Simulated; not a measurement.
```sh
dft run in.yaml --threads 2 --pin off --events-out ev --progress --plain --max-ram 4352MiB
```

```yaml
crystal:
  periodic: [false, false, false]
  atoms:
    - {symbol: F, position_ang: [-1.395447, -1.756058, -0.381310]}
    - {symbol: Al, position_ang: [-0.716188, -1.045263, -1.817362]}
    - {symbol: B, position_ang: [0.706314, 0.324403, -0.134929]}
    - {symbol: F, position_ang: [-0.758784, -0.312254, 1.484912]}
    - {symbol: F, position_ang: [1.003184, 1.441085, 0.366762]}
    - {symbol: H, position_ang: [-1.094181, -0.978027, 0.880022]}
basis:
  gaussian: {orbitals: def2-TZVPP}
hamiltonian: {xc: {name: wB97M-V}}
```

What structure does this define?

The species is AlBF3H. Judged by distances it falls into 3 fragments: AlF, BF, HF. The point group is C1.

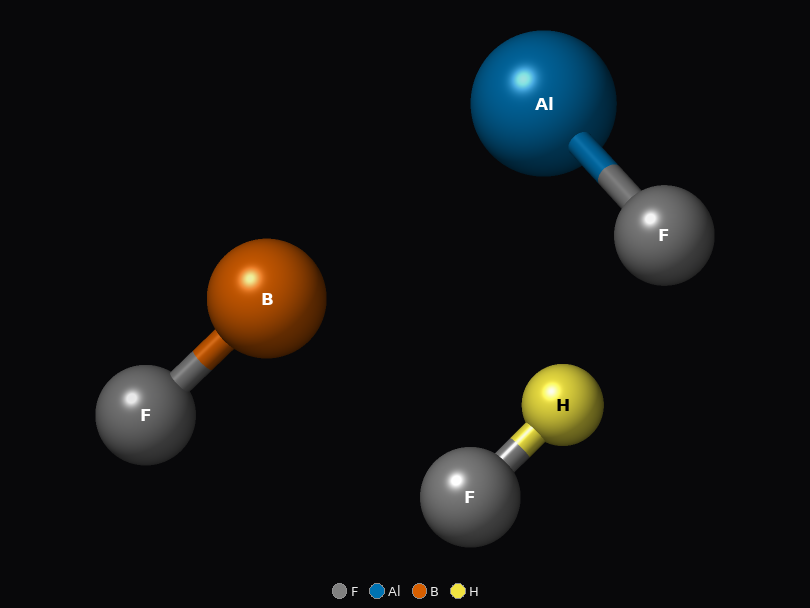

The wB97M-V/def2-TZVPP run behind this (6 atoms in its input) took 7.5 s of wall time on 2 threads of Arm Neoverse V2. The host was shared, and the program was a development build.
